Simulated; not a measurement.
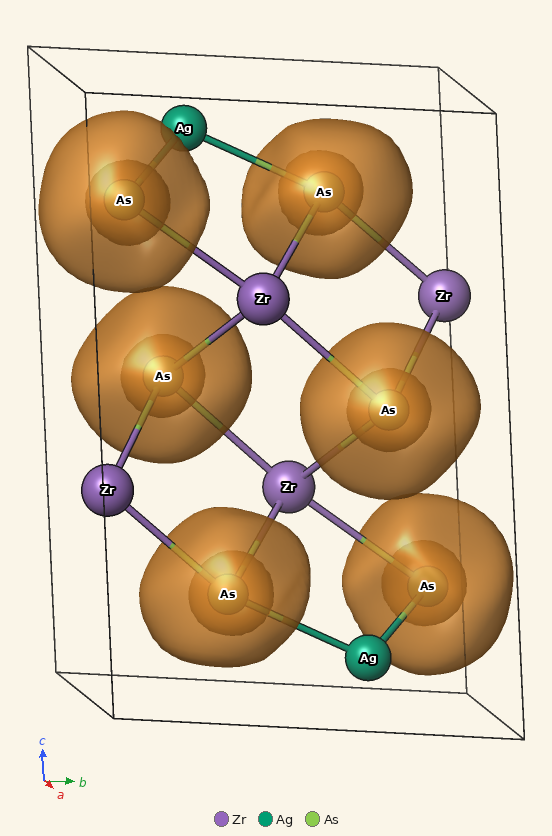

The picture shows: Zr$_{2}$AgAs$_{3}$. Isosurface of the electron localisation function at 0.55 (orange), seen slightly off an axis. Only the valence region is drawn (cores and ρ < 0.01 e/Å³ removed). Sticks mark near contacts.

Space group P-1; a cell that goes back to a database of computed crystals (as listed there, or changed since), not necessarily the ambient phase; started from the K2NaCl3-164 prototype, which need not be the ambient phase; changed on purpose from its base cell (shaken).

Computed with DFT, PBEsol, plane waves, PAW.

Q: What do the ELF domains correspond to?

A: At this value the surface marks out six regions wrapped around As (the valence shell of each), counted in one cell of 12 atoms. Any copies at cell faces, edges or corners count once. Profiles from the grid: Ag–As (2.51 Å): the ELF is about 0.30 at the midpoint. Zr–As (2.63 Å): the ELF is about 0.40 at the midpoint.

Cost: a run of the PBEsol relaxation behind this (12 atoms in its input) took 58 s of wall time on one NVIDIA H100 GPU, with 2 threads of AMD EPYC 7R13 (Zen 3). The host was shared, so the time is rough. The program was a development build.
